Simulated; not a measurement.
BNH6: several calculations on one system

Part 1: Relaxation

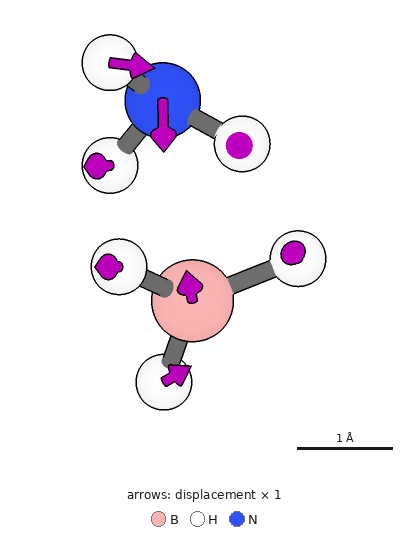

A relaxation of BNH₆. The starting structure is drawn; purple arrows show the displacements, at their true length. The two geometries are superimposed by the best rigid fit.

The picture is a ball-and-stick view, seen from a free direction.

The run was meant to prepare an end point of a later path (reaction) calculation, from a guessed geometry; whether the relaxed structure still is that end point isn't judged here.

Theory: RKS r2SCANh-D4/def2-SVPD.

Input
```yaml
crystal:
  periodic: [false, false, false]
  atoms:
    - { symbol: B, position_ang: [0.027949, 0.248165, 0.015638] }
    - { symbol: H, position_ang: [-0.144078, 0.535, 1.16349] }
    - { symbol: H, position_ang: [1.143516, 0.217791, -0.429698] }
    - { symbol: H, position_ang: [-0.924545, 0.071131, -0.695893] }
    - { symbol: "N", position_ang: [0.007207, -2.238858, 1.163994] }
    - { symbol: H, position_ang: [-0.543191, -2.451577, 0.33941] }
    - { symbol: H, position_ang: [0.991457, -2.248154, 0.921235] }
    - { symbol: H, position_ang: [-0.242517, -1.297098, 1.519225] }
basis:
  gaussian: { orbitals: def2-SVPD }
hamiltonian:
  xc: r2scanh
  dispersion: d4
relax:
  f_tol: 0.03
  max_steps: 50
output:
  orbitals: {}
```

Launched with:
```bash
dft run input.yaml --threads 2 --pin off --max-ram 3072MiB --backend cpu --events-out ev --progress --plain --runs-dir out
```

What did the optimiser do to the structure, and how much energy did it gain?

Answer. The largest move after the best rigid fit is that of N5, 0.70 Å. By element the largest moves are N 0.70 Å, H 0.64 Å, B 0.41 Å. Near-neighbour distances that change, for instance: B1–N5 2.739 → 1.640 Å, B1–H2 1.196 → 1.220 Å, N5–H8 1.037 → 1.017 Å. New bonds form, among them: B1–N5 (2.74 → 1.64 Å). Among the angles between lasting bonds that change: H3–B1–H4 120.8° → 113.4°, H2–B1–H3 119.7° → 113.4°, H2–B1–H4 119.3° → 113.4°. Over 9 geometry steps the energy falls by 1.403 eV. The largest force component goes from 0.95 to 0.0082 eV/Å. Cost: 13 s on 2 threads of AMD EPYC 7R32 (Zen 2), on a shared host, peak memory 0.16 GiB.

Part 2: Relaxation

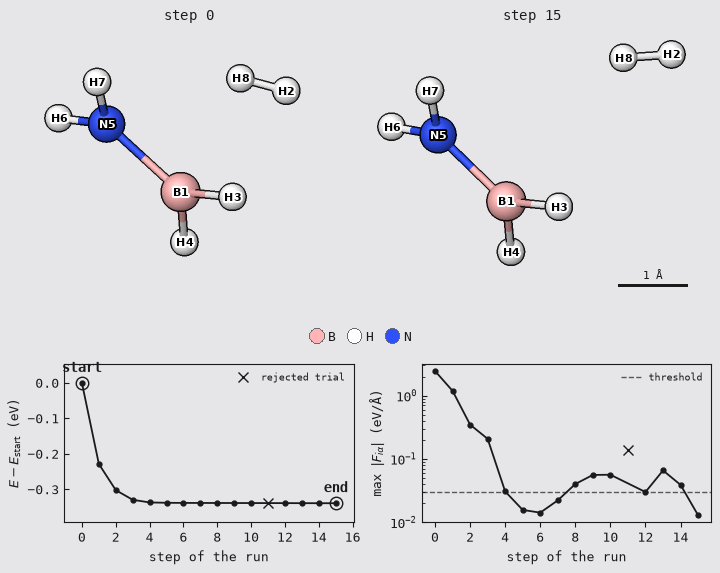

First and last geometry of a relaxation of BNH₆, with the history of the run. The picture is a ball-and-stick view, seen at a tilt.

The run was meant to prepare an end point of a later path (reaction) calculation, from a guessed geometry; whether the relaxed structure still is that end point isn't judged here.

Level of theory: RKS r2SCANh-D4/def2-SVPD. (no spin polarisation; force threshold 0.03 eV/Å; at most 50 steps)

Read the history and describe the run.

Answer. It converged. The largest move after the best rigid fit is that of H2, 0.91 Å. By element the largest moves are H 0.91 Å, B 0.32 Å, N 0.26 Å. Some distances before and after: B1–N5 1.466 → 1.390 Å, H2–H8 0.717 → 0.757 Å. After 14 accepted moves (15 points after the start) the energy has fallen by 0.339 eV. Largest force component: 2.5 eV/Å at the start, 0.013 eV/Å at the end. The line search rejected the trial step at point 11 of the run, counted from 0. The forces were under the threshold at step 5 (counted from 0), but the run went on from there. Cost: 20 s on 2 threads of AMD EPYC 7R32 (Zen 2), on a shared host, peak memory 0.17 GiB.

Part 3: Path

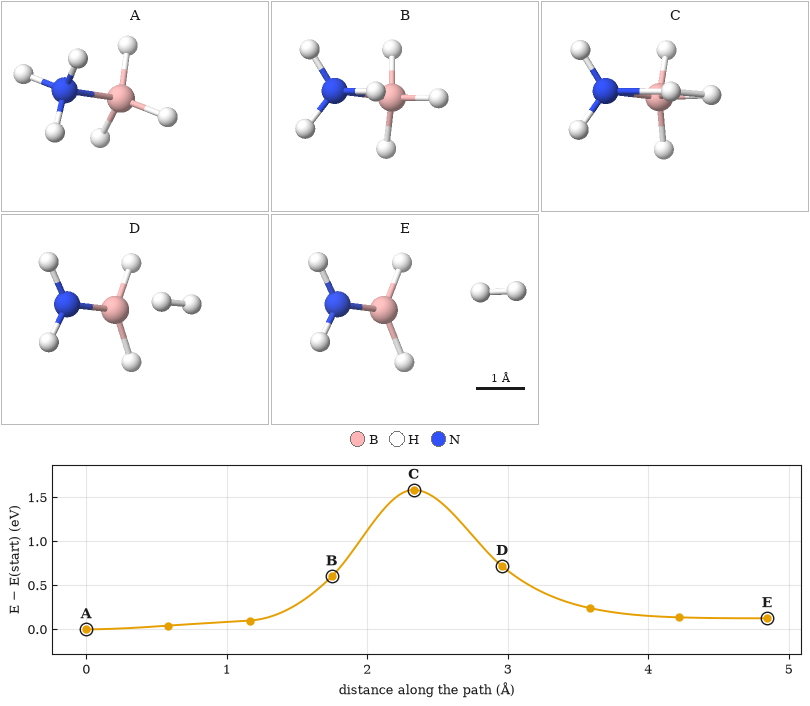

A nudged-elastic-band calculation for BNH₆. Images are numbered from 0 (start) to 8 (end). Frames A to E are images 0, 3, 4, 5, 8. Style: ball-and-stick. Shown from a free direction.

Level of theory: RKS r2SCANh-D4/def2-SVPD. Run with 7 movable images; climbing image; force threshold 0.03 eV/Å; iteration limit 60; starting path through a guess of the saddle point.

Question: Read off the barrier and say what moves.

Answer: The highest point, image 4, lies 1.59 eV above the start and 1.46 eV above the end; the end is at +0.13 eV relative to the start. Breaking: B–H (1.22 → 3.62 Å), H–N (1.02 → 3.25 Å). Forming: H–H (2.56 → 0.76 Å). The band converged in 13 iterations. The largest component of the band force went from 6.5 to 0.016 eV/Å. The climbing image converged on the top of the path. Its vibrational analysis gives one imaginary mode (1315i cm⁻¹), as a transition state must have.
